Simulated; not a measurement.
## Molecular dynamics of GaH3 (part 1 of 5)

The run: molecular dynamics of GaH3. Method and program: RKS BLYP-D4/def2-SVP.

It belongs to a series of runs on one base structure; here: dynamics from the start. Figures and captions count atoms from 1; the log counts them from 0 in places.

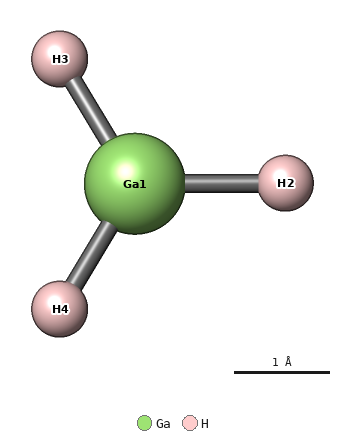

The starting structure (ball-and-stick view, seen at a tilt; atoms are numbered from 1 in the order of the input). Sticks mark near contacts.

## Input
```yaml
crystal:
  periodic: [false, false, false]
  atoms:
    - { symbol: Ga, position_ang: [0.0, 0.0, 1.3e-05] }
    - { symbol: H, position_ang: [0.0, 0.0, 1.584101] }
    - { symbol: H, position_ang: [1.371842, 0.0, -0.792057] }
    - { symbol: H, position_ang: [-1.371842, 0.0, -0.792057] }
basis:
  gaussian: { orbitals: def2-SVP }
hamiltonian:
  xc: blyp
  dispersion: d4
md:
  timestep: 1.0
  n_steps: 150
  ensemble: nvt_langevin
  temperature: 300.0
  initial_velocities: maxwell_boltzmann
  seed: 454032
  friction: 0.01
```

Launch command:
```bash
dft run input.yaml --threads 1 --pin off --max-ram 2048MiB --backend cpu --events-out ev --progress --plain --runs-dir out
```

## What the program printed
```
Engine: dft, x86_64-unknown-linux-gnu
Functional definition: BLYP
  parameter beta = 0.0042
  parameter a = 0.04918
  parameter b = 0.132
  parameter c = 0.2533
  parameter d = 0.349
  exchange = b88_x(beta = beta)
  correlation = lyp_c(a = a, b = b, c = c, d = d)
529 factors; their error is unknown
mean field evaluation 1: about -52419.1377 eV, gradient 3.3e1 eV
mean field evaluation 2: about -52418.6641 eV, gradient 4.5e1 eV
mean field evaluation 4: about -52420.8068 eV, gradient 3.3e-1 eV
mean field evaluation 8: about -52420.7866 eV, gradient 2.4e-3 eV
mean field -52420.78655874 eV, -1926.4283739483 hartree, gradient 7.8e-6 eV, S^2 0.000000; 0 other end points of the search recorded, 0 dependent functions left out
the calculation of the forces begins
reference -52420.78683685 eV, -1926.4283841689 hartree; 17, 17 occupied and 30, 30 virtual orbitals, 529 factors
md step     0: t =     0.00 fs  T =   225.0 K  F+E_penalty+E_count = -52420.86415168 eV  E_kin = 0.116334 eV  (23 SCF iters)
these checks for a lower state are left out or cut short: starts, cluster_reference, orbital_swaps, neighbouring_geometries, increment
529 factors; their error is unknown
mean field evaluation 16: about -52420.7845 eV, gradient 1.9e-2 eV
mean field -52420.78447127 eV, -1926.4282972354 hartree, gradient 1.6e-5 eV, S^2 0.000000; 0 other end points of the search recorded, 0 dependent functions left out
the calculation of the forces begins
reference -52420.78474985 eV, -1926.4283074730 hartree; 17, 17 occupied and 30, 30 virtual orbitals, 529 factors
md step     1: t =     1.00 fs  T =   223.2 K  F+E_penalty+E_count = -52420.86192167 eV  E_kin = 0.115386 eV  (23 SCF iters, 3 dispersion substeps)
[... from here on the SCF iterations and repeated set-up lines of each step are left out, up to the last step ...]
md step     2: t =     2.00 fs  T =   190.1 K  F+E_penalty+E_count = -52420.85582996 eV  E_kin = 0.098294 eV  (23 SCF iters, 3 dispersion substeps)
md step     3: t =     3.00 fs  T =   173.4 K  F+E_penalty+E_count = -52420.84741854 eV  E_kin = 0.089637 eV  (22 SCF iters, 3 dispersion substeps)
md step     4: t =     4.00 fs  T =   138.5 K  F+E_penalty+E_count = -52420.83997117 eV  E_kin = 0.071622 eV  (23 SCF iters, 3 dispersion substeps)
md step     5: t =     5.00 fs  T =   120.6 K  F+E_penalty+E_count = -52420.83811200 eV  E_kin = 0.062333 eV  (22 SCF iters, 3 dispersion substeps)
md step     6: t =     6.00 fs  T =   137.8 K  F+E_penalty+E_count = -52420.83946603 eV  E_kin = 0.071265 eV  (23 SCF iters, 3 dispersion substeps)
md step     7: t =     7.00 fs  T =   117.4 K  F+E_penalty+E_count = -52420.84122345 eV  E_kin = 0.060692 eV  (23 SCF iters, 3 dispersion substeps)
md step     8: t =     8.00 fs  T =   103.1 K  F+E_penalty+E_count = -52420.84212742 eV  E_kin = 0.053312 eV  (23 SCF iters, 3 dispersion substeps)
md step     9: t =     9.00 fs  T =   125.7 K  F+E_penalty+E_count = -52420.84091722 eV  E_kin = 0.064995 eV  (23 SCF iters, 3 dispersion substeps)
md step    10: t =    10.00 fs  T =   114.5 K  F+E_penalty+E_count = -52420.83722701 eV  E_kin = 0.059190 eV  (23 SCF iters, 3 dispersion substeps)
md step    11: t =    11.00 fs  T =   133.9 K  F+E_penalty+E_count = -52420.83297291 eV  E_kin = 0.069225 eV  (23 SCF iters, 3 dispersion substeps)
md step    12: t =    12.00 fs  T =   130.0 K  F+E_penalty+E_count = -52420.82852430 eV  E_kin = 0.067190 eV  (23 SCF iters, 3 dispersion substeps)
md step    13: t =    13.00 fs  T =   124.5 K  F+E_penalty+E_count = -52420.82559703 eV  E_kin = 0.064392 eV  (23 SCF iters, 3 dispersion substeps)
md step    14: t =    14.00 fs  T =   131.0 K  F+E_penalty+E_count = -52420.82543421 eV  E_kin = 0.067746 eV  (23 SCF iters, 3 dispersion substeps)
md step    15: t =    15.00 fs  T =   150.5 K  F+E_penalty+E_count = -52420.82722577 eV  E_kin = 0.077796 eV  (22 SCF iters, 3 dispersion substeps)
md step    16: t =    16.00 fs  T =   153.4 K  F+E_penalty+E_count = -52420.83136653 eV  E_kin = 0.079303 eV  (23 SCF iters, 3 dispersion substeps)
md step    17: t =    17.00 fs  T =   198.6 K  F+E_penalty+E_count = -52420.83710526 eV  E_kin = 0.102666 eV  (23 SCF iters, 3 dispersion substeps)
md step    18: t =    18.00 fs  T =   204.4 K  F+E_penalty+E_count = -52420.84081026 eV  E_kin = 0.105670 eV  (23 SCF iters, 3 dispersion substeps)
md step    19: t =    19.00 fs  T =   211.8 K  F+E_penalty+E_count = -52420.83887466 eV  E_kin = 0.109489 eV  (22 SCF iters, 3 dispersion substeps)
md step    20: t =    20.00 fs  T =   199.3 K  F+E_penalty+E_count = -52420.83445790 eV  E_kin = 0.103022 eV  (21 SCF iters, 3 dispersion substeps)
md step    21: t =    21.00 fs  T =   189.1 K  F+E_penalty+E_count = -52420.83058187 eV  E_kin = 0.097750 eV  (22 SCF iters, 3 dispersion substeps)
md step    22: t =    22.00 fs  T =   180.8 K  F+E_penalty+E_count = -52420.82774801 eV  E_kin = 0.093491 eV  (22 SCF iters, 3 dispersion substeps)
md step    23: t =    23.00 fs  T =   177.7 K  F+E_penalty+E_count = -52420.82810198 eV  E_kin = 0.091875 eV  (22 SCF iters, 3 dispersion substeps)
md step    24: t =    24.00 fs  T =   194.6 K  F+E_penalty+E_count = -52420.83273065 eV  E_kin = 0.100631 eV  (22 SCF iters, 3 dispersion substeps)
md step    25: t =    25.00 fs  T =   239.9 K  F+E_penalty+E_count = -52420.83639087 eV  E_kin = 0.124062 eV  (23 SCF iters, 3 dispersion substeps)
md step    26: t =    26.00 fs  T =   267.7 K  F+E_penalty+E_count = -52420.83278802 eV  E_kin = 0.138427 eV  (22 SCF iters, 3 dispersion substeps)
md step    27: t =    27.00 fs  T =   232.1 K  F+E_penalty+E_count = -52420.81909365 eV  E_kin = 0.120013 eV  (22 SCF iters, 3 dispersion substeps)
md step    28: t =    28.00 fs  T =   201.6 K  F+E_penalty+E_count = -52420.79841925 eV  E_kin = 0.104228 eV  (22 SCF iters, 3 dispersion substeps)
md step    29: t =    29.00 fs  T =   208.6 K  F+E_penalty+E_count = -52420.78177531 eV  E_kin = 0.107873 eV  (23 SCF iters, 3 dispersion substeps)
md step    30: t =    30.00 fs  T =   217.7 K  F+E_penalty+E_count = -52420.77952497 eV  E_kin = 0.112543 eV  (22 SCF iters, 3 dispersion substeps)
md step    31: t =    31.00 fs  T =   214.1 K  F+E_penalty+E_count = -52420.78985880 eV  E_kin = 0.110705 eV  (22 SCF iters, 3 dispersion substeps)
md step    32: t =    32.00 fs  T =   261.6 K  F+E_penalty+E_count = -52420.80599401 eV  E_kin = 0.135255 eV  (22 SCF iters, 3 dispersion substeps)
md step    33: t =    33.00 fs  T =   304.7 K  F+E_penalty+E_count = -52420.82294950 eV  E_kin = 0.157531 eV  (22 SCF iters, 3 dispersion substeps)
md step    34: t =    34.00 fs  T =   327.1 K  F+E_penalty+E_count = -52420.83241221 eV  E_kin = 0.169126 eV  (22 SCF iters, 3 dispersion substeps)
md step    35: t =    35.00 fs  T =   311.9 K  F+E_penalty+E_count = -52420.83079350 eV  E_kin = 0.161278 eV  (22 SCF iters, 3 dispersion substeps)
md step    36: t =    36.00 fs  T =   288.3 K  F+E_penalty+E_count = -52420.82177636 eV  E_kin = 0.149059 eV  (22 SCF iters, 3 dispersion substeps)
md step    37: t =    37.00 fs  T =   259.2 K  F+E_penalty+E_count = -52420.81061975 eV  E_kin = 0.134008 eV  (22 SCF iters, 3 dispersion substeps)
md step    38: t =    38.00 fs  T =   274.0 K  F+E_penalty+E_count = -52420.80096780 eV  E_kin = 0.141671 eV  (22 SCF iters, 3 dispersion substeps)
md step    39: t =    39.00 fs  T =   288.0 K  F+E_penalty+E_count = -52420.79740718 eV  E_kin = 0.148923 eV  (21 SCF iters, 3 dispersion substeps)
md step    40: t =    40.00 fs  T =   297.8 K  F+E_penalty+E_count = -52420.80134433 eV  E_kin = 0.153987 eV  (21 SCF iters, 3 dispersion substeps)
md step    41: t =    41.00 fs  T =   358.3 K  F+E_penalty+E_count = -52420.81308783 eV  E_kin = 0.185259 eV  (22 SCF iters, 3 dispersion substeps)
md step    42: t =    42.00 fs  T =   410.6 K  F+E_penalty+E_count = -52420.82804220 eV  E_kin = 0.212321 eV  (22 SCF iters, 3 dispersion substeps)
md step    43: t =    43.00 fs  T =   409.1 K  F+E_penalty+E_count = -52420.83740780 eV  E_kin = 0.211544 eV  (22 SCF iters, 3 dispersion substeps)
md step    44: t =    44.00 fs  T =   413.0 K  F+E_penalty+E_count = -52420.83692022 eV  E_kin = 0.213526 eV  (22 SCF iters, 3 dispersion substeps)
md step    45: t =    45.00 fs  T =   422.2 K  F+E_penalty+E_count = -52420.82481106 eV  E_kin = 0.218314 eV  (22 SCF iters, 3 dispersion substeps)
md step    46: t =    46.00 fs  T =   407.2 K  F+E_penalty+E_count = -52420.80483142 eV  E_kin = 0.210531 eV  (22 SCF iters, 3 dispersion substeps)
md step    47: t =    47.00 fs  T =   361.4 K  F+E_penalty+E_count = -52420.78643435 eV  E_kin = 0.186866 eV  (22 SCF iters, 3 dispersion substeps)
md step    48: t =    48.00 fs  T =   373.7 K  F+E_penalty+E_count = -52420.77728731 eV  E_kin = 0.193242 eV  (22 SCF iters, 3 dispersion substeps)
md step    49: t =    49.00 fs  T =   365.5 K  F+E_penalty+E_count = -52420.77678507 eV  E_kin = 0.188966 eV  (22 SCF iters, 3 dispersion substeps)
md step    50: t =    50.00 fs  T =   402.9 K  F+E_penalty+E_count = -52420.78110073 eV  E_kin = 0.208298 eV  (22 SCF iters, 3 dispersion substeps)
md step    51: t =    51.00 fs  T =   417.7 K  F+E_penalty+E_count = -52420.78517224 eV  E_kin = 0.215945 eV  (22 SCF iters, 3 dispersion substeps)
md step    52: t =    52.00 fs  T =   396.2 K  F+E_penalty+E_count = -52420.78446349 eV  E_kin = 0.204860 eV  (22 SCF iters, 3 dispersion substeps)
md step    53: t =    53.00 fs  T =   378.3 K  F+E_penalty+E_count = -52420.77922310 eV  E_kin = 0.195599 eV  (22 SCF iters, 3 dispersion substeps)
md step    54: t =    54.00 fs  T =   339.3 K  F+E_penalty+E_count = -52420.77220596 eV  E_kin = 0.175450 eV  (22 SCF iters, 3 dispersion substeps)
md step    55: t =    55.00 fs  T =   329.3 K  F+E_penalty+E_count = -52420.76796493 eV  E_kin = 0.170236 eV  (22 SCF iters, 3 dispersion substeps)
md step    56: t =    56.00 fs  T =   340.0 K  F+E_penalty+E_count = -52420.77014904 eV  E_kin = 0.175781 eV  (22 SCF iters, 3 dispersion substeps)
md step    57: t =    57.00 fs  T =   357.8 K  F+E_penalty+E_count = -52420.78086546 eV  E_kin = 0.184985 eV  (22 SCF iters, 3 dispersion substeps)
md step    58: t =    58.00 fs  T =   409.8 K  F+E_penalty+E_count = -52420.79730458 eV  E_kin = 0.211879 eV  (22 SCF iters, 3 dispersion substeps)
md step    59: t =    59.00 fs  T =   437.0 K  F+E_penalty+E_count = -52420.81575632 eV  E_kin = 0.225931 eV  (22 SCF iters, 3 dispersion substeps)
md step    60: t =    60.00 fs  T =   477.4 K  F+E_penalty+E_count = -52420.83125095 eV  E_kin = 0.246815 eV  (21 SCF iters, 3 dispersion substeps)
md step    61: t =    61.00 fs  T =   543.7 K  F+E_penalty+E_count = -52420.84278370 eV  E_kin = 0.281105 eV  (23 SCF iters, 3 dispersion substeps)
md step    62: t =    62.00 fs  T =   610.5 K  F+E_penalty+E_count = -52420.84854916 eV  E_kin = 0.315668 eV  (22 SCF iters, 3 dispersion substeps)
md step    63: t =    63.00 fs  T =   626.1 K  F+E_penalty+E_count = -52420.84449209 eV  E_kin = 0.323710 eV  (22 SCF iters, 3 dispersion substeps)
md step    64: t =    64.00 fs  T =   584.0 K  F+E_penalty+E_count = -52420.83252951 eV  E_kin = 0.301930 eV  (22 SCF iters, 3 dispersion substeps)
md step    65: t =    65.00 fs  T =   563.8 K  F+E_penalty+E_count = -52420.82141982 eV  E_kin = 0.291505 eV  (21 SCF iters, 3 dispersion substeps)
md step    66: t =    66.00 fs  T =   530.6 K  F+E_penalty+E_count = -52420.81967620 eV  E_kin = 0.274346 eV  (22 SCF iters, 3 dispersion substeps)
md step    67: t =    67.00 fs  T =   562.6 K  F+E_penalty+E_count = -52420.82489381 eV  E_kin = 0.290908 eV  (22 SCF iters, 3 dispersion substeps)
md step    68: t =    68.00 fs  T =   593.8 K  F+E_penalty+E_count = -52420.83196249 eV  E_kin = 0.306995 eV  (22 SCF iters, 3 dispersion substeps)
md step    69: t =    69.00 fs  T =   596.6 K  F+E_penalty+E_count = -52420.83445685 eV  E_kin = 0.308442 eV  (22 SCF iters, 3 dispersion substeps)
md step    70: t =    70.00 fs  T =   600.7 K  F+E_penalty+E_count = -52420.82477512 eV  E_kin = 0.310601 eV  (22 SCF iters, 3 dispersion substeps)
md step    71: t =    71.00 fs  T =   553.9 K  F+E_penalty+E_count = -52420.79995974 eV  E_kin = 0.286372 eV  (22 SCF iters, 3 dispersion substeps)
md step    72: t =    72.00 fs  T =   513.8 K  F+E_penalty+E_count = -52420.76253852 eV  E_kin = 0.265677 eV  (22 SCF iters, 3 dispersion substeps)
md step    73: t =    73.00 fs  T =   425.0 K  F+E_penalty+E_count = -52420.72301925 eV  E_kin = 0.219719 eV  (22 SCF iters, 3 dispersion substeps)
md step    74: t =    74.00 fs  T =   377.5 K  F+E_penalty+E_count = -52420.69313400 eV  E_kin = 0.195168 eV  (22 SCF iters, 3 dispersion substeps)
md step    75: t =    75.00 fs  T =   376.4 K  F+E_penalty+E_count = -52420.68064442 eV  E_kin = 0.194610 eV  (23 SCF iters, 3 dispersion substeps)
md step    76: t =    76.00 fs  T =   402.8 K  F+E_penalty+E_count = -52420.68858517 eV  E_kin = 0.208255 eV  (22 SCF iters, 3 dispersion substeps)
md step    77: t =    77.00 fs  T =   458.0 K  F+E_penalty+E_count = -52420.71679668 eV  E_kin = 0.236817 eV  (22 SCF iters, 3 dispersion substeps)
md step    78: t =    78.00 fs  T =   518.0 K  F+E_penalty+E_count = -52420.75482129 eV  E_kin = 0.267833 eV  (22 SCF iters, 3 dispersion substeps)
md step    79: t =    79.00 fs  T =   529.2 K  F+E_penalty+E_count = -52420.79053017 eV  E_kin = 0.273635 eV  (22 SCF iters, 3 dispersion substeps)
md step    80: t =    80.00 fs  T =   534.2 K  F+E_penalty+E_count = -52420.81575262 eV  E_kin = 0.276224 eV  (22 SCF iters, 3 dispersion substeps)
md step    81: t =    81.00 fs  T =   588.7 K  F+E_penalty+E_count = -52420.82243589 eV  E_kin = 0.304397 eV  (22 SCF iters, 3 dispersion substeps)
md step    82: t =    82.00 fs  T =   564.5 K  F+E_penalty+E_count = -52420.81351195 eV  E_kin = 0.291866 eV  (22 SCF iters, 3 dispersion substeps)
md step    83: t =    83.00 fs  T =   529.9 K  F+E_penalty+E_count = -52420.80321570 eV  E_kin = 0.273978 eV  (21 SCF iters, 3 dispersion substeps)
md step    84: t =    84.00 fs  T =   557.1 K  F+E_penalty+E_count = -52420.80357278 eV  E_kin = 0.288040 eV  (22 SCF iters, 3 dispersion substeps)
md step    85: t =    85.00 fs  T =   610.0 K  F+E_penalty+E_count = -52420.81598456 eV  E_kin = 0.315418 eV  (22 SCF iters, 3 dispersion substeps)
md step    86: t =    86.00 fs  T =   664.0 K  F+E_penalty+E_count = -52420.83689955 eV  E_kin = 0.343297 eV  (22 SCF iters, 3 dispersion substeps)
md step    87: t =    87.00 fs  T =   630.3 K  F+E_penalty+E_count = -52420.85175089 eV  E_kin = 0.325914 eV  (22 SCF iters, 3 dispersion substeps)
md step    88: t =    88.00 fs  T =   630.5 K  F+E_penalty+E_count = -52420.85212806 eV  E_kin = 0.326004 eV  (23 SCF iters, 3 dispersion substeps)
md step    89: t =    89.00 fs  T =   644.7 K  F+E_penalty+E_count = -52420.83616383 eV  E_kin = 0.333334 eV  (23 SCF iters, 3 dispersion substeps)
md step    90: t =    90.00 fs  T =   544.0 K  F+E_penalty+E_count = -52420.80738339 eV  E_kin = 0.281271 eV  (22 SCF iters, 3 dispersion substeps)
md step    91: t =    91.00 fs  T =   422.6 K  F+E_penalty+E_count = -52420.77815609 eV  E_kin = 0.218479 eV  (22 SCF iters, 3 dispersion substeps)
md step    92: t =    92.00 fs  T =   349.1 K  F+E_penalty+E_count = -52420.75703396 eV  E_kin = 0.180496 eV  (23 SCF iters, 3 dispersion substeps)
md step    93: t =    93.00 fs  T =   321.5 K  F+E_penalty+E_count = -52420.74693239 eV  E_kin = 0.166205 eV  (22 SCF iters, 3 dispersion substeps)
md step    94: t =    94.00 fs  T =   344.1 K  F+E_penalty+E_count = -52420.74786081 eV  E_kin = 0.177908 eV  (22 SCF iters, 3 dispersion substeps)
md step    95: t =    95.00 fs  T =   330.7 K  F+E_penalty+E_count = -52420.75534786 eV  E_kin = 0.170983 eV  (23 SCF iters, 3 dispersion substeps)
md step    96: t =    96.00 fs  T =   357.6 K  F+E_penalty+E_count = -52420.76472804 eV  E_kin = 0.184911 eV  (22 SCF iters, 3 dispersion substeps)
md step    97: t =    97.00 fs  T =   355.9 K  F+E_penalty+E_count = -52420.77128571 eV  E_kin = 0.184039 eV  (22 SCF iters, 3 dispersion substeps)
md step    98: t =    98.00 fs  T =   336.7 K  F+E_penalty+E_count = -52420.77287460 eV  E_kin = 0.174086 eV  (22 SCF iters, 3 dispersion substeps)
md step    99: t =    99.00 fs  T =   337.5 K  F+E_penalty+E_count = -52420.77225685 eV  E_kin = 0.174516 eV  (22 SCF iters, 3 dispersion substeps)
md step   100: t =   100.00 fs  T =   326.7 K  F+E_penalty+E_count = -52420.77128175 eV  E_kin = 0.168937 eV  (22 SCF iters, 3 dispersion substeps)
md step   101: t =   101.00 fs  T =   354.3 K  F+E_penalty+E_count = -52420.76964808 eV  E_kin = 0.183193 eV  (22 SCF iters, 3 dispersion substeps)
md step   102: t =   102.00 fs  T =   355.7 K  F+E_penalty+E_count = -52420.77207508 eV  E_kin = 0.183887 eV  (21 SCF iters, 3 dispersion substeps)
md step   103: t =   103.00 fs  T =   371.4 K  F+E_penalty+E_count = -52420.78441338 eV  E_kin = 0.192039 eV  (22 SCF iters, 3 dispersion substeps)
md step   104: t =   104.00 fs  T =   365.5 K  F+E_penalty+E_count = -52420.80273132 eV  E_kin = 0.188996 eV  (23 SCF iters, 3 dispersion substeps)
md step   105: t =   105.00 fs  T =   418.9 K  F+E_penalty+E_count = -52420.82052521 eV  E_kin = 0.216600 eV  (22 SCF iters, 3 dispersion substeps)
md step   106: t =   106.00 fs  T =   454.4 K  F+E_penalty+E_count = -52420.83425776 eV  E_kin = 0.234967 eV  (23 SCF iters, 3 dispersion substeps)
md step   107: t =   107.00 fs  T =   478.8 K  F+E_penalty+E_count = -52420.83995930 eV  E_kin = 0.247583 eV  (22 SCF iters, 3 dispersion substeps)
md step   108: t =   108.00 fs  T =   435.3 K  F+E_penalty+E_count = -52420.83781527 eV  E_kin = 0.225070 eV  (23 SCF iters, 3 dispersion substeps)
md step   109: t =   109.00 fs  T =   440.5 K  F+E_penalty+E_count = -52420.83125329 eV  E_kin = 0.227743 eV  (23 SCF iters, 3 dispersion substeps)
md step   110: t =   110.00 fs  T =   440.6 K  F+E_penalty+E_count = -52420.82325273 eV  E_kin = 0.227782 eV  (22 SCF iters, 3 dispersion substeps)
md step   111: t =   111.00 fs  T =   411.0 K  F+E_penalty+E_count = -52420.81530631 eV  E_kin = 0.212503 eV  (22 SCF iters, 3 dispersion substeps)
md step   112: t =   112.00 fs  T =   381.0 K  F+E_penalty+E_count = -52420.81071594 eV  E_kin = 0.197010 eV  (22 SCF iters, 3 dispersion substeps)
md step   113: t =   113.00 fs  T =   350.1 K  F+E_penalty+E_count = -52420.81068165 eV  E_kin = 0.181006 eV  (23 SCF iters, 3 dispersion substeps)
md step   114: t =   114.00 fs  T =   363.2 K  F+E_penalty+E_count = -52420.81106743 eV  E_kin = 0.187788 eV  (22 SCF iters, 3 dispersion substeps)
md step   115: t =   115.00 fs  T =   349.6 K  F+E_penalty+E_count = -52420.80931398 eV  E_kin = 0.180747 eV  (22 SCF iters, 3 dispersion substeps)
md step   116: t =   116.00 fs  T =   351.3 K  F+E_penalty+E_count = -52420.80627601 eV  E_kin = 0.181660 eV  (22 SCF iters, 3 dispersion substeps)
md step   117: t =   117.00 fs  T =   351.7 K  F+E_penalty+E_count = -52420.79975224 eV  E_kin = 0.181842 eV  (22 SCF iters, 3 dispersion substeps)
md step   118: t =   118.00 fs  T =   342.6 K  F+E_penalty+E_count = -52420.78913973 eV  E_kin = 0.177122 eV  (21 SCF iters, 3 dispersion substeps)
md step   119: t =   119.00 fs  T =   306.9 K  F+E_penalty+E_count = -52420.77739350 eV  E_kin = 0.158700 eV  (22 SCF iters, 3 dispersion substeps)
md step   120: t =   120.00 fs  T =   259.3 K  F+E_penalty+E_count = -52420.76936255 eV  E_kin = 0.134071 eV  (22 SCF iters, 3 dispersion substeps)
md step   121: t =   121.00 fs  T =   240.4 K  F+E_penalty+E_count = -52420.77051347 eV  E_kin = 0.124305 eV  (22 SCF iters, 3 dispersion substeps)
md step   122: t =   122.00 fs  T =   251.3 K  F+E_penalty+E_count = -52420.77846421 eV  E_kin = 0.129951 eV  (21 SCF iters, 3 dispersion substeps)
md step   123: t =   123.00 fs  T =   265.5 K  F+E_penalty+E_count = -52420.78739021 eV  E_kin = 0.137293 eV  (22 SCF iters, 3 dispersion substeps)
md step   124: t =   124.00 fs  T =   239.8 K  F+E_penalty+E_count = -52420.79663353 eV  E_kin = 0.123994 eV  (22 SCF iters, 3 dispersion substeps)
md step   125: t =   125.00 fs  T =   219.8 K  F+E_penalty+E_count = -52420.80512018 eV  E_kin = 0.113652 eV  (22 SCF iters, 3 dispersion substeps)
md step   126: t =   126.00 fs  T =   233.7 K  F+E_penalty+E_count = -52420.81041271 eV  E_kin = 0.120828 eV  (22 SCF iters, 3 dispersion substeps)
md step   127: t =   127.00 fs  T =   218.4 K  F+E_penalty+E_count = -52420.81203116 eV  E_kin = 0.112930 eV  (22 SCF iters, 3 dispersion substeps)
md step   128: t =   128.00 fs  T =   233.8 K  F+E_penalty+E_count = -52420.81345065 eV  E_kin = 0.120888 eV  (22 SCF iters, 3 dispersion substeps)
md step   129: t =   129.00 fs  T =   222.9 K  F+E_penalty+E_count = -52420.81723554 eV  E_kin = 0.115245 eV  (21 SCF iters, 3 dispersion substeps)
md step   130: t =   130.00 fs  T =   229.2 K  F+E_penalty+E_count = -52420.82234570 eV  E_kin = 0.118516 eV  (22 SCF iters, 3 dispersion substeps)
md step   131: t =   131.00 fs  T =   204.6 K  F+E_penalty+E_count = -52420.82882172 eV  E_kin = 0.105799 eV  (22 SCF iters, 3 dispersion substeps)
```

Timing: the BLYP-D4/def2-SVP dynamics run behind this (4 atoms in its input) took 61 s on one thread of Intel Xeon Platinum 8488C (Sapphire Rapids), with a peak memory of 0.11 GiB. The host was shared, so the time is rough. The program was a development build.
